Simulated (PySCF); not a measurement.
## Run report: C3H18Si5, NMR shielding calculation

C3H18Si5, computed with GIAO PBE0/pcSseg-1 NMR shielding, non-relativistic, gas phase (PySCF 2.14.0).

The geometry comes from this level: GFN2-xTB. Figures and captions count atoms from 1; the log counts them from 0 in places.

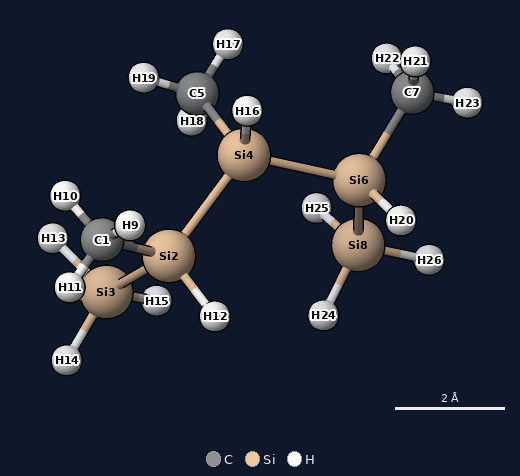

Fig. 1: The structure as given in the input (ball-and-stick view, seen at an oblique angle; atoms are numbered from 1 in the order of the input). Bond lengths as drawn: C–H 1.09 Å, C–Si 1.91 Å, H–Si 1.47 to 1.48 Å and Si–Si 2.32 to 2.34 Å.

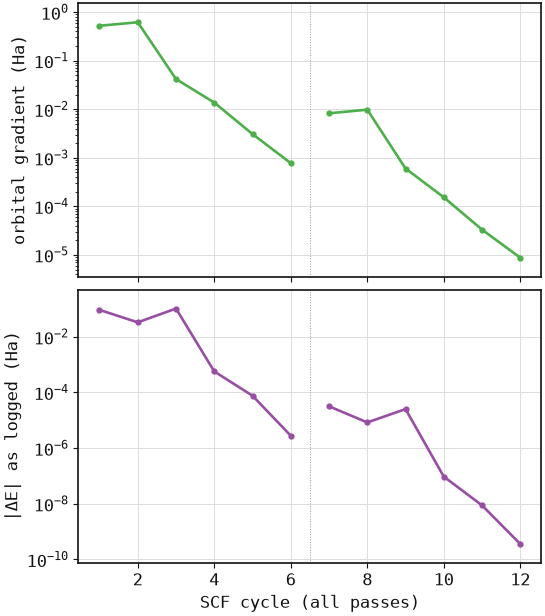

Fig. 2: Convergence of the self-consistent field: orbital gradient and size of the energy change against the SCF cycle. The dotted line marks the change from a coarse to the final integration grid. The first 6 cycles use a coarse grid, the final grid takes over at cycle 7, and the field converges after 12 cycles in all.

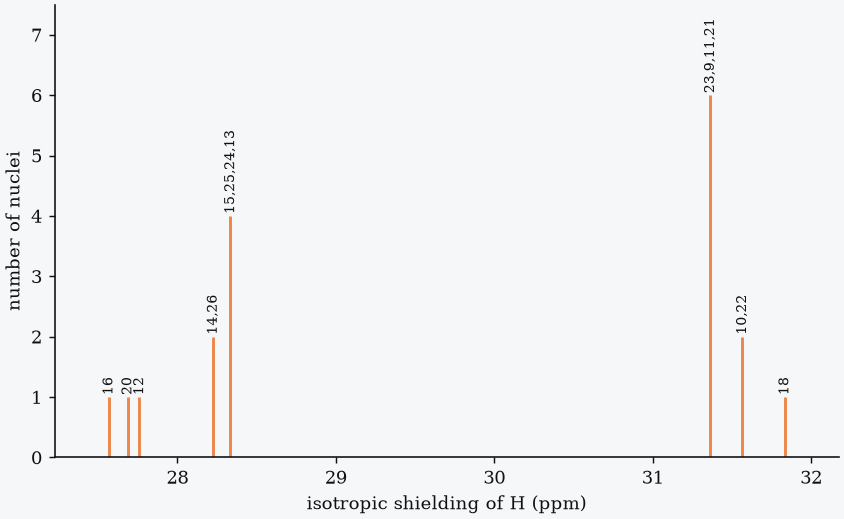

Fig. 3: Isotropic shieldings of the hydrogen nuclei in this fixed geometry, labelled by atom number; shielding grows to the right, so chemical shift grows to the left. The least shielded is H16 (27.6 ppm), the most shielded H18 (31.8 ppm).

The input that produced these results follows, with the program's output.

Input
```
{"job": {"xc": "PBE0", "basis": "pcSseg-1", "kind": "nmr", "pop": false}, "charge": 0, "multiplicity": 1}
C      3.399688    -1.301492     0.715172
Si     1.876064    -0.161328     0.894297
Si     2.445194     1.996835     0.259236
Si     0.038457    -1.083992    -0.225683
C      0.078664    -0.390334    -2.007284
Si    -2.054346    -0.522470     0.667752
C     -3.452652    -1.273071    -0.399330
Si    -2.400257     1.761398     0.887132
H      3.176077    -2.308954     1.053867
H      3.719887    -1.369762    -0.321060
H      4.245005    -0.941606     1.295764
H      1.568031    -0.178971     2.343987
H      2.933931     2.058374    -1.122687
H      3.481159     2.643721     1.070261
H      1.264550     2.864514     0.318998
H      0.188616    -2.548128    -0.405812
H     -0.729304    -0.789930    -2.612821
H     -0.019903     0.692172    -2.003255
H      1.009351    -0.629947    -2.513043
H     -2.202921    -1.174785     1.988253
H     -3.339545    -2.348733    -0.499179
H     -3.447826    -0.850341    -1.400452
H     -4.434074    -1.085791     0.028342
H     -1.407538     2.339716     1.797864
H     -2.242672     2.462198    -0.392158
H     -3.714682     2.163321     1.396730
```

The first line tells a small driver script what to run in PySCF; the rest is the geometry in Å.

Launched with:
```bash
OMP_NUM_THREADS=1 python <driver script> task.json out
```

The program's output
```
coarse grid: 22544 points
cycle   1  E = -1571.6855430384  dE = -9.259e-02  |g| = 5.232e-01  |ddm| = 4.377e+00
cycle   2  E = -1571.6524620991  dE =  3.308e-02  |g| = 6.176e-01  |ddm| = 9.357e-01
cycle   3  E = -1571.7556984376  dE = -1.032e-01  |g| = 4.183e-02  |ddm| = 5.920e-01
cycle   4  E = -1571.7562673858  dE = -5.689e-04  |g| = 1.370e-02  |ddm| = 1.034e-01
cycle   5  E = -1571.7563435572  dE = -7.617e-05  |g| = 3.079e-03  |ddm| = 3.324e-02
cycle   6  E = -1571.7563463434  dE = -2.786e-06  |g| = 7.755e-04  |ddm| = 5.337e-03
final grid: 189952 points
cycle   7  E = -1571.7993626033  dE = -3.177e-05  |g| = 8.231e-03  |ddm| = 2.812e-02
cycle   8  E = -1571.7993542540  dE =  8.349e-06  |g| = 9.802e-03  |ddm| = 1.539e-02
cycle   9  E = -1571.7993794075  dE = -2.515e-05  |g| = 6.016e-04  |ddm| = 8.895e-03
cycle  10  E = -1571.7993795017  dE = -9.424e-08  |g| = 1.535e-04  |ddm| = 1.161e-03
cycle  11  E = -1571.7993795105  dE = -8.740e-09  |g| = 3.314e-05  |ddm| = 3.213e-04
cycle  12  E = -1571.7993795108  dE = -3.556e-10  |g| = 8.754e-06  |ddm| = 6.407e-05
converged SCF energy = -1571.7993795108

GIAO shielding tensors (ppm)
atom      isotropic    diamagn.    paramagn.     s11        s22        s33       span
  0 C      193.594     251.767     -58.173    187.441    196.433    196.909      9.469
  1 Si     433.681     883.288    -449.608    406.421    426.990    467.631     61.210
  2 Si     465.332     881.994    -416.662    449.511    462.823    483.661     34.149
  3 Si     420.589     883.832    -463.243    404.553    423.220    433.993     29.441
  4 C      195.609     256.464     -60.855    189.862    194.998    201.966     12.104
  5 Si     431.591     882.966    -451.375    399.896    426.008    468.870     68.975
  6 C      194.398     252.485     -58.088    188.325    196.470    198.398     10.074
  7 Si     465.815     881.942    -416.128    447.664    465.345    484.435     36.771
  8 H       31.346      30.709       0.637     25.732     29.179     39.126     13.394
  9 H       31.549      31.207       0.341     26.833     29.737     38.076     11.244
 10 H       31.349      28.416       2.933     25.797     28.499     39.750     13.953
 11 H       27.759      32.221      -4.462     23.974     26.815     32.489      8.515
 12 H       28.343      30.731      -2.388     24.910     26.797     33.322      8.412
 13 H       28.211      29.829      -1.618     24.638     25.372     34.623      9.986
 14 H       28.318      31.212      -2.894     23.797     27.816     33.341      9.544
 15 H       27.566      32.592      -5.026     24.176     25.758     32.764      8.588
 16 H       31.418      32.832      -1.414     25.635     29.467     39.152     13.517
 17 H       31.833      35.064      -3.232     28.209     29.577     37.712      9.503
 18 H       31.382      32.886      -1.504     26.086     29.165     38.894     12.808
 19 H       27.685      31.685      -4.000     24.065     25.997     32.995      8.930
 20 H       31.356      30.564       0.793     25.895     28.961     39.212     13.317
 21 H       31.581      32.000      -0.418     26.711     30.204     37.829     11.119
 22 H       31.326      28.387       2.940     25.791     28.454     39.734     13.943
 23 H       28.340      30.970      -2.630     24.043     27.648     33.328      9.285
 24 H       28.335      31.003      -2.668     24.981     27.247     32.777      7.795
 25 H       28.237      29.810      -1.573     24.396     25.585     34.731     10.335
```

Results in brief

| quantity | value |
| --- | --- |
| outcome | converged |
| total energy | −1571.799380 hartree |
| HOMO | −7.56 eV |
| LUMO | −0.63 eV |
| dipole moment | 1.30 D |
| isotropic shielding, C | 193.6 to 195.6 ppm |
| isotropic shielding, Si | 420.6 to 465.8 ppm |
| isotropic shielding, H | 27.6 to 31.8 ppm |
| hardware | 1 CPU thread, shared host |
| wall time | 55 s |
| peak memory | 1.5 GiB |
